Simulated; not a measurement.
## SnH2C (chair-type functionalised monolayer): the gap up the ladder of methods

What gap does each level of theory give for SnH2C (chair-type functionalised monolayer), and in what time?

Calculated with an electronic-structure code; density functionals, hybrids and G0W0, plane waves, PAW.

## 1. Set-up

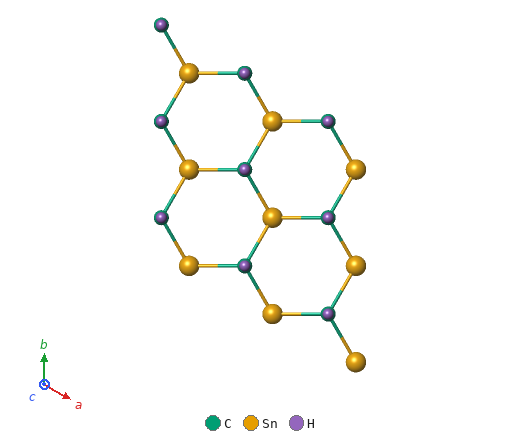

Start, viewed from above; carbon teal, tin orange, hydrogen purple. 3×3×1 cells are drawn.

The cell holds 4 atoms: 1 C, 1 Sn and 2 H. Cell: a = 3.605 Å, b = 3.605 Å, c = 30.200 Å, α = 90.0°, β = 90.0°, γ = 120.0°. Vacuum lies along c.

The structure was relaxed with PBE. The runs that relaxed it are not among those shown. The Coulomb interaction is cut off across the vacuum.

The logs state that the PAW files were generated under PBE.

## 2. PBE on the 6×6×1 mesh

Levels along a band path and on the mesh show where this functional puts the band edges.

This step: DFT, PBE, plane waves, PAW; PAW set soft_1.

input.yaml reads:

```yaml
crystal:
  lattice:
    - [3.6052135561, 0.0, 0.0]
    - [-1.8026067781, 3.1222065257, 0.0]
    - [0.0, 0.0, 30.2]
  atoms:
    - { symbol: C, position: [0.3333333333, 0.6666666667, 0.5214790811] }
    - { symbol: Sn, position: [0.6666666667, 0.3333333333, 0.4994250545] }
    - { symbol: H, position: [0.3333333333, 0.6666666667, 0.5579564169] }
    - { symbol: H, position: [0.6666666667, 0.3333333333, 0.4420435831] }
  periodic: [true, true, false]
kpoints:
  mp_grid: { grid: [6, 6, 1] }
  band_path:
    path:
      - [0, 0, 0]
      - [0.5, 0, 0]
      - [0.3333333333333, 0.3333333333333, 0]
      - [0, 0, 0]
    npoints: 10
hamiltonian:
  xc: pbe
  pseudopotentials: { kind: paw, paw: { folder: soft_1 } }
scf:
  occupations: { method: fermi_dirac, width: 0.02 }
  n_extra_bands: 5
output:
  eigenvalues: true
  forces: true
  stress: true
  write_density: true
  write_potential: true
  elf: true
  volumetric_format: npy
```

Started as:

```console
> dft run input.yaml --threads 4 --pin off --max-ram 17510MiB --backend cpu --events-out ev --progress --plain --runs-dir out
```

Numbers of over 12 decimals in the logs are rounded to 6 here.

What it wrote:

```text
scf.n_extra_bands = 5 over 10 filled bands (N_el = 20.0): the run solves 15 bands
Engine: dft, aarch64-unknown-linux-gnu
Pseudopotentials: kind: paw
Pseudopotential: C, paw, valence charge 4, recommended cutoff 420 eV (normal), soft_1/C.paw
Pseudopotential: Sn, paw, valence charge 14, recommended cutoff 420 eV (normal), soft_1/Sn.paw
Pseudopotential: H, paw, valence charge 1, recommended cutoff 420 eV (normal), soft_1/H.paw
Functional definition: PBE
  parameter kappa = 0.804
  parameter beta = 0.066725
  exchange = pbe_x(kappa = kappa, mu = beta*pi^2/3)
  correlation = pbe_c(beta = beta)
Crystal: 4 atoms, lattice volume = 339.938 Å³
Basis set: ecut = 420 eV, 6557 PW (Γ), exchange–correlation on 50×50×432 points (8 copies of the dense FFT grid, shifted against one another)
Bands: 15, of which v1, the nominal top of the filled ones, is band 10 counted from 1 (9 counted from 0)
Symmetry: 6 space group operations
Space group: P3m1 (ITA 156), of the structure as read, at distance tolerance 7.0e-5 Å
k-points: 7 of 36 (time reversal used)
Non-local potential: C, projectors of the file, l = 0: 2, l = 1: 2, l = 2: 1
Non-local potential: Sn, projectors of the file, l = 0: 2, l = 1: 2, l = 2: 2, l = 3: 1
Non-local potential: H, projectors of the file, l = 0: 2, l = 1: 1
PAW form: soft (Blöchl's): semilocal exchange-correlation on the pseudo side does not see the compensation charge
PAW one-centre angular grid: C, 110 points (default); XC on 64 Gauss nodes
PAW one-centre angular grid: Sn, 590 points (default); XC on 64 Gauss nodes
PAW one-centre angular grid: H, 110 points (default); XC on 64 Gauss nodes
Initial density: superposition of atomic densities (neutral atoms: chi_scale 0, normalization atom)
Initial wavefunctions: pseudopotential atomic-orbital guess
Functional: x = pbe(κ = 0.804, μ = 0.219515), c = pbe(β = 0.066725)
SCF iter   1: F=—  HF=-6308.277735 eV  |F-HF|=—  |Δ(HF+E_count)|=         —  Δρ=4.23e-2  dr2=9.16e0  ethr=3.10e-3  ⟨swp⟩=12.3  Hψ=953  notcnv=0
preconditioner: auto → none  [insulator: Δε(μ)=3.742 eV  Ē_g=18.667 eV  σ=0.020 eV  W_gap=1.00  n_scr=16 (ndim 8)  ℏωp=9.0 eV  f_vac=0.783  D(μ)=0.00/eV (n_scr^D=0)  ε∞_Penn≈1.2]
SCF iter   2: F=—  HF=-6306.413217 eV  |F-HF|=—  |Δ(HF+E_count)|=    1.86e0  Δρ=2.59e-2  dr2=3.33e0  ethr=3.10e-3  ⟨swp⟩=5.9  Hψ=402  notcnv=0  defer=7
SCF iter   3: F=—  HF=-6305.738587 eV  |F-HF|=—  |Δ(HF+E_count)|=   6.75e-1  Δρ=8.39e-3  dr2=4.98e-1  ethr=3.10e-3  ⟨swp⟩=4.9  Hψ=332  notcnv=0  defer=7
SCF iter   4: F=—  HF=-6305.641528 eV  |F-HF|=—  |Δ(HF+E_count)|=   9.71e-2  Δρ=4.31e-3  dr2=6.72e-2  ethr=2.49e-3  ⟨swp⟩=3.7  Hψ=242  notcnv=0  defer=6
SCF iter   5: F=—  HF=-6305.628161 eV  |F-HF|=—  |Δ(HF+E_count)|=   1.34e-2  Δρ=1.35e-3  dr2=5.27e-3  ethr=3.36e-4  ⟨swp⟩=4.3  Hψ=192  notcnv=0  defer=7
SCF iter   6: F=—  HF=-6305.627928 eV  |F-HF|=—  |Δ(HF+E_count)|=   2.33e-4  Δρ=2.56e-4  dr2=9.64e-5  ethr=2.63e-5  ⟨swp⟩=3.4  Hψ=232  notcnv=0  defer=7
SCF iter   7: F=—  HF=-6305.628075 eV  |F-HF|=—  |Δ(HF+E_count)|=   1.47e-4  Δρ=7.76e-5  dr2=8.94e-6  ethr=4.82e-7  ⟨swp⟩=3.0  Hψ=198  notcnv=0  defer=7
SCF iter   8: F=—  HF=-6305.628085 eV  |F-HF|=—  |Δ(HF+E_count)|=   9.68e-6  Δρ=1.04e-5  dr2=5.09e-7  ethr=4.47e-8  ⟨swp⟩=2.7  Hψ=171  notcnv=0  defer=7
SCF iter   9: F=-6305.628085 eV  HF=-6305.628085 eV  |F-HF|=2.15e-9  |Δ(HF+E_count)|=   1.39e-9  Δρ=2.56e-6  dr2=2.42e-8  ethr=5.00e-10  ⟨swp⟩=25.1  Hψ=1283  notcnv=0
SCF 1 converged in 9 iterations: F = -6305.628085 eV  dr2 = 2.42e-8
[...]
NSCF: frozen V_eff on 31 k-points
WARN: The output density's exchange-correlation potential varies sharply where the density is thin. Do not read a vacuum level from v_tot or v_xc, or from such a field of the output density. On a cell that repeats whose density bears no net charge and no dipole along the vacuum's axis use v_es (v_loc + v_h of the components); under efield.dipole_correction with no amplitude use v_es + v_field, which holds any externa [...]
SCF converged after 9 iterations
Free energy (F): -6305.628085 eV
Harris-Foulkes:  -6305.628085 eV  (|F-HF|=2.15e-9)
Internal energy: -6305.628085 eV  (E = F + TS)
E sigma→0 (E₀):  -6305.628085 eV
Fermi energy:    -3.822341 eV
--- Per-component energies (eV) ---
  E_band       = -352.202923
  E_kinetic    = 280.331835
  E_local      = -22663.651915  (includes V_loc(G=0)·N_el)
  E_nonlocal   = 169.675865
  E_hartree    = 11178.117807
  E_xc         = -189.168609
  E_vxc        = -159.283756  (∫ρ·V_xc dr)
  E_paw        = -4472.473475  (= ΣΔE_a)
  E_vpaw       = -335.514874  (= ΣTr[D̂ρ^β])
  E_aug_tail   = -0.001720  (compensation charges beyond the density's cutoff)
  E_ewald      = 9391.542128
  E_smearing   = -0.000000  (= −TS)
  E_closure    = -0.000000  (closes the sum)
  Σ components = -6305.628085   (vs F -6305.628085, Δ=0.00e0)
--- Forces (eV/Å), atoms counted from 1 ---
  atom   1  C      0.00000000     0.00000000    -0.00163767
  atom   2  Sn    -0.00000000    -0.00000000     0.00153635
  atom   3  H     -0.00000000    -0.00000000     0.00073157
  atom   4  H      0.00000000     0.00000000    -0.00067439
  max |Σ_I F_I| component: 4.41e-5 eV/Å
--- 2D stress c σ (N/m, compression-positive) ---
       -0.005236      -0.000000       0.000000
       -0.000000      -0.005236       0.000000
        0.000000       0.000000       0.000000
  P = ½ c Tr σ = -0.0052 N/m
--- Band table (eV; the first three rows and the last of 7) ---
  k-point 0: bands = [... 6 lower, -11.6384, -7.2255, -4.9086, -4.9086, -2.7499, -1.0765 (-1.0781°), -0.2755, -0.0971, ... 1 higher]
  k-point 1: bands = [... 6 lower, -11.4990, -7.2448, -6.5981, -5.3748, -1.6458 (-1.6458°), -0.6231 (-0.6246°), 0.0707, 0.1962, ... 1 higher]
  k-point 2: bands = [... 6 lower, -11.4217, -8.6963, -7.1566, -6.1307, -1.4753, 0.0181 (0.0181°), 0.3713 (0.3711°), 1.2948, ... 1 higher]
  k-point 6: bands = [... 6 lower, -11.6433, -8.8273, -8.5146, -7.1683, -0.0972, 0.8181, 1.0333, 1.7833, ... 1 higher]
  ° read free of the cell's end (the report's vacuum.weakly_bound_levels)
```

It took 4.1 s on 4 threads of Arm Neoverse V1, shared host; peak memory 0.53 GiB; 15 s of CPU time.

The column dr2 measures how far the density is from self-consistency, as an energy; F and HF (Harris–Foulkes) agree once it is small.

Numbers from this step:

| Property | Result |
| --- | --- |
| filled bands | 10 |
| gap | 2.159 eV |
| valence top at | Γ |
| conduction bottom at | Γ |
| least direct gap | 2.159 eV |
| cell height | 30.20 Å |
| thickness between outer atoms | 3.501 Å |
| ionisation potential (top face) | 4.208 eV |
| electron affinity (top face) | 2.050 eV |

Over mesh and path the gap is 2.159 eV, direct, at k = Γ. The program's warnings for this run: xc potential rough in thin density.

## 3. PBE+SOC on the 9×9×1 mesh

This run has two-component orbitals with spin-orbit coupling.

This step: DFT, PBE with spin-orbit coupling, plane waves, PAW; PAW set soft_1.

Changes to input.yaml since step 2:

```diff
@@ -12,3 +12,3 @@
 kpoints:
-  mp_grid: { grid: [6, 6, 1] }
+  mp_grid: { grid: [9, 9, 1] }
   band_path:
@@ -22,6 +22,9 @@
   xc: pbe
-  pseudopotentials: { kind: paw, paw: { folder: soft_1 } }
+  pseudopotentials: { kind: paw_fr, paw: { folder: soft_1 } }
 scf:
-  occupations: { method: fermi_dirac, width: 0.02 }
-  n_extra_bands: 5
+  occupations: { method: fixed }
+  n_extra_bands: 10
+magnetization:
+  noncollinear: true
+  spin_orbit: true
 output:
@@ -30,5 +33 @@
   stress: true
-  write_density: true
-  write_potential: true
-  elf: true
-  volumetric_format: npy
```

What it wrote:

```text
[...]
non-collinear run that drives no moment, with spin-orbit: no starting moment large enough to seed its density (crystal.atoms[].spin), no starting occupations that ask for one, no magnetisation constraint and no magnetic field, so the semilocal B_xc is pinned to zero
Crystal: 4 atoms, lattice volume = 339.938 Å³
Basis set: ecut = 420 eV, 6557 PW (Γ), exchange–correlation on 50×50×432 points (8 copies of the dense FFT grid, shifted against one another)
Bands: 30, of which v1, the nominal top of the filled ones, is band 20 counted from 1 (19 counted from 0)
Symmetry: 6 space group operations + 6 with time reversal
[...]
k-points: 12 of 81 (time reversal used)
Projection manifold: j_resolved (fully-relativistic pseudo-atomic orbitals)
[...]
atom   3  H     -0.00000000    -0.00000000     0.00005220
  atom   4  H      0.00000000     0.00000000     0.00925789
  max |Σ_I F_I| component: 9.84e-5 eV/Å
--- 2D stress c σ (N/m, compression-positive) ---
       -0.017947      -0.000000       0.000000
        0.000000      -0.017947       0.000000
        0.000000       0.000000       0.000000
  P = ½ c Tr σ = -0.0179 N/m
--- Band table (eV; the first three rows and the last of 12) ---
  k-point 0: bands = [... 16 lower, -4.9655, -4.9655, -4.8732, -4.8732, -2.7505, -2.7505, -1.0772 (-1.0788°), -1.0772 (-1.0788°), ... 6 higher]
  k-point 1: bands = [... 16 lower, -5.9279, -5.8262, -5.1482, -5.1376, -2.0719 (-2.0719°), -2.0341 (-2.0341°), -0.8562 (-0.8579°), -0.8536 (-0.8554°), ... 6 higher]
  k-point 2: bands = [... 16 lower, -7.0963, -7.0230, -5.6532, -5.6440, -1.4245 (-1.4245°), -1.4083 (-1.4083°), -0.4018 (-0.4024°), -0.3999 (-0.4006°), ... 6 higher]
  k-point 11: bands = [... 16 lower, -8.6313, -8.4248, -7.1717, -7.1630, -0.1241, -0.0702, 0.8112, 0.8192, ... 6 higher]
  ° read free of the cell's end (the report's vacuum.weakly_bound_levels)
[key lines of the parts left out:]
SCF converged after 9 iterations
Magnetization: |M| = 0.0000 μB,  M = (+0.0000, +0.0000, +0.0000) μB
Free energy (F): -6307.778466 eV
Fermi energy:    -4.873213 eV
```

It took 28 s on 4 threads; peak memory 1.2 GiB.

Numbers from this step:

* filled bands: 20
* gap: 2.123 eV
* valence top at: Γ
* conduction bottom at: Γ
* least direct gap: 2.123 eV
* cell height: 30.20 Å
* thickness between outer atoms: 3.501 Å
* ionisation potential (top face): 4.176 eV
* electron affinity (top face): 2.053 eV

Over mesh and path the gap is 2.123 eV, direct, at k = Γ. PBE+SOC against PBE: 2.123 − 2.159 = −0.036 eV. The runs also differ in mesh (6×6×1 and 9×9×1), so how much of this comes from spin-orbit coupling alone is not known.

## 4. r2SCAN on the 9×9×1 mesh

r2SCAN is a meta-GGA: it depends on the kinetic-energy density as well as on the density and its gradient.

This step: DFT, r2SCAN, plane waves, PAW; PAW set soft_1.

input.yaml, the sections that differ from step 3:

```yaml
kpoints:
  mp_grid: { grid: [9, 9, 1] }
  band_path:
    path: [[0.0, 0.0, 0.0], [0.5, 0.0, 0.0], [0.3333333333, 0.3333333333, 0.0]]
    npoints: 1
hamiltonian:
  xc: r2scan
  pseudopotentials: { kind: paw, paw: { folder: soft_1 } }
scf:
  occupations: { method: fixed }
  n_extra_bands: 5
# crystal, output: as in step 3
# magnetization: removed
```

What it wrote:

```text
[...]
Crystal: 4 atoms, lattice volume = 339.938 Å³
Basis set: ecut = 500 eV, 8739 PW (Γ), exchange–correlation on 108×108×900 points (64 copies of the dense FFT grid, shifted against one another)
Bands: 15, of which v1, the nominal top of the filled ones, is band 10 counted from 1 (9 counted from 0)
Symmetry: 6 space group operations
[...]
k-point 1: bands = [... 6 lower, -12.0040, -7.5370, -6.0488, -5.3056, -1.8392 (-1.8392°), -0.5334 (-0.5598°), 0.0269, 0.5471, ... 1 higher]
  k-point 2: bands = [... 6 lower, -11.8458, -7.8473, -7.3292, -5.8353, -1.1666 (-1.1666°), -0.0409 (-0.0511°), 0.4277, 0.6105, ... 1 higher]
  k-point 11: bands = [... 6 lower, -11.9886, -9.1955, -8.8041, -7.4803, 0.0880, 1.1477, 1.3021, 2.1454, ... 1 higher]
  ° read free of the cell's end (the report's vacuum.weakly_bound_levels)
[key lines of the parts left out:]
SCF converged after 9 iterations
Free energy (F): -6320.967535 eV
Fermi energy:    -5.066660 eV
P = ½ c Tr σ = -0.9809 N/m
```

Run time: 8.9 s. Hardware: 4 threads; peak memory 1.1 GiB; 33 s of CPU time.

Numbers from this step:

* gap: 2.479 eV
* valence top at: Γ
* conduction bottom at: Γ
* least direct gap: 2.479 eV
* ionisation potential (top face): 4.352 eV
* electron affinity (top face): 1.873 eV

Over mesh and listed points the gap is 2.479 eV, direct, at k = Γ. r2SCAN against PBE: 2.479 − 2.159 = +0.320 eV. The runs also differ in mesh (6×6×1 and 9×9×1) and plane-wave cutoff (420 eV and 500 eV), so how much of this comes from the functional alone is not known.

## 5. HSE06 on the 6×6×1 mesh

HSE06 mixes in a quarter of exact exchange at short range.

This step: DFT, HSE06, plane waves, PAW; PAW set soft_1.

Changes to input.yaml since step 4:

```diff
@@ -12,3 +12,3 @@
 kpoints:
-  mp_grid: { grid: [9, 9, 1] }
+  mp_grid: { grid: [6, 6, 1] }
   band_path:
@@ -17,3 +17,3 @@
 hamiltonian:
-  xc: r2scan
+  xc: hse06
   pseudopotentials: { kind: paw, paw: { folder: soft_1 } }
@@ -22,5 +22,8 @@
   n_extra_bands: 5
+  convergence: { dr2_threshold: 1.0e-10 }
 output:
   eigenvalues: true
-  forces: true
-  stress: true
+  write_density: true
+  write_potential: true
+  elf: true
+  volumetric_format: npy
```

What it wrote:

```text
[...]
davidson cushion auto → on  (no smearing: the cushion is to keep the highest requested band from converging to the state above it; pin scf.eigensolver.cushion to override)
Crystal: 4 atoms, lattice volume = 339.938 Å³
Basis set: ecut = 420 eV, 6557 PW (Γ)
Bands: 15, of which v1, the nominal top of the filled ones, is band 10 counted from 1 (9 counted from 0)
Symmetry: 6 space group operations
[...]
k-points: 7 of 36 (time reversal used)
[...]
k-point 0: bands = [... 6 lower, -12.8069, -8.0325, -5.4037, -5.4037, -2.3593, -0.9047, -0.2623, 0.1356, ... 1 higher]
  k-point 1: bands = [... 6 lower, -12.6502, -8.0566, -7.2118, -5.9152, -1.2818, -0.3579, 0.1471, 0.4346, ... 1 higher]
  k-point 2: bands = [... 6 lower, -12.5356, -9.5914, -7.9409, -6.7491, -1.0896, 0.4046, 0.7287, 1.3506, ... 1 higher]
  k-point 6: bands = [... 6 lower, -12.7117, -9.8023, -9.3429, -7.9351, 0.2883, 1.4298, 1.4902, 2.4648, ... 1 higher]
  the weakly bound empty levels are not read free of the cell's end (exact_exchange)
[key lines of the parts left out:]
Free energy (F): -6309.872047 eV
Fermi energy:    -5.403746 eV
```

Run time: 73 s. Hardware: 4 threads; peak memory 4.2 GiB.

Numbers from this step:

```
gap                             : 3.044 eV
valence top at                  : Γ
conduction bottom at            : Γ
least direct gap                : 3.044 eV
ionisation potential (top face) : 4.690 eV
electron affinity (top face)    : 1.645 eV
exact-exchange fraction         : 0.25
```

Over mesh and listed points the gap is 3.044 eV, direct, at k = Γ. HSE06 against PBE: 3.044 − 2.159 = +0.885 eV, with the same mesh, files and cutoff, and both edges at the same k points. The program's warnings for this run: xc potential rough in thin density.

## 6. PBE0 on the 6×6×1 mesh

PBE0 mixes in a quarter of exact exchange at all distances.

This step: DFT, PBE0, plane waves, PAW; PAW set soft_1.

Changes to input.yaml since step 5:

```diff
@@ -17,3 +17,3 @@
 hamiltonian:
-  xc: hse06
+  xc: pbe0
   pseudopotentials: { kind: paw, paw: { folder: soft_1 } }
@@ -22,8 +22,3 @@
   n_extra_bands: 5
-  convergence: { dr2_threshold: 1.0e-10 }
 output:
   eigenvalues: true
-  write_density: true
-  write_potential: true
-  elf: true
-  volumetric_format: npy
```

What it wrote:

```text
[...]
Crystal: 4 atoms, lattice volume = 339.938 Å³
Basis set: ecut = 420 eV, 6557 PW (Γ)
Bands: 15, of which v1, the nominal top of the filled ones, is band 10 counted from 1 (9 counted from 0)
Symmetry: 6 space group operations
[...]
k-points: 7 of 36 (time reversal used)
[...]
k-point 0: bands = [... 6 lower, -13.2324, -8.4324, -5.7596, -5.7596, -2.0319, -0.7331, -0.1645, 0.3908, ... 1 higher]
  k-point 1: bands = [... 6 lower, -13.0739, -8.4535, -7.5957, -6.2783, -0.9653, -0.1722, 0.2778, 0.7062, ... 1 higher]
  k-point 2: bands = [... 6 lower, -12.9578, -10.0002, -8.3384, -7.1236, -0.7425, 0.6890, 1.0368, 1.4331, ... 1 higher]
  k-point 6: bands = [... 6 lower, -13.1367, -10.2055, -9.7579, -8.3310, 0.6465, 1.8042, 1.8588, 2.8475, ... 1 higher]
  the weakly bound empty levels are not read free of the cell's end (exact_exchange)
[key lines of the parts left out:]
Free energy (F): -6309.195333 eV
Fermi energy:    -5.759575 eV
```

It took 75 s on 4 threads; peak memory 4.2 GiB.

Numbers from this step:

```yaml
gap: 3.728 eV
valence_top_at: Γ
conduction_bottom_at: Γ
least_direct_gap: 3.728 eV
ionisation_potential_top_face: 5.045 eV
electron_affinity_top_face: 1.317 eV
exact_exchange_fraction: 0.25
```

Over mesh and listed points the gap is 3.728 eV, direct, at k = Γ. PBE0 against HSE06: 3.728 − 3.044 = +0.684 eV, with the same mesh, files and cutoff, and both edges at the same k points.

[end of part 1 of 2]

[Paths, hosts, dates, memory and timing lines, banners, echoed tables and standing remarks are left out of the program output.]

[Logs are printed without paths, hosts, clocks, repeated set-up lines and the standing remarks that a program may print on its own settings, such as how far it seeks lower states.]

[Runs of the session that timed out or met a known fault of the program may be left out.]

[Cells called generated may have been cut or substituted from an entry of the Crystallography Open Database or the Materials Project.]

[Hosts, paths, dates, database ids (printed as entryN), source tags and the programs' standing remarks are cut or masked in the printed files.]
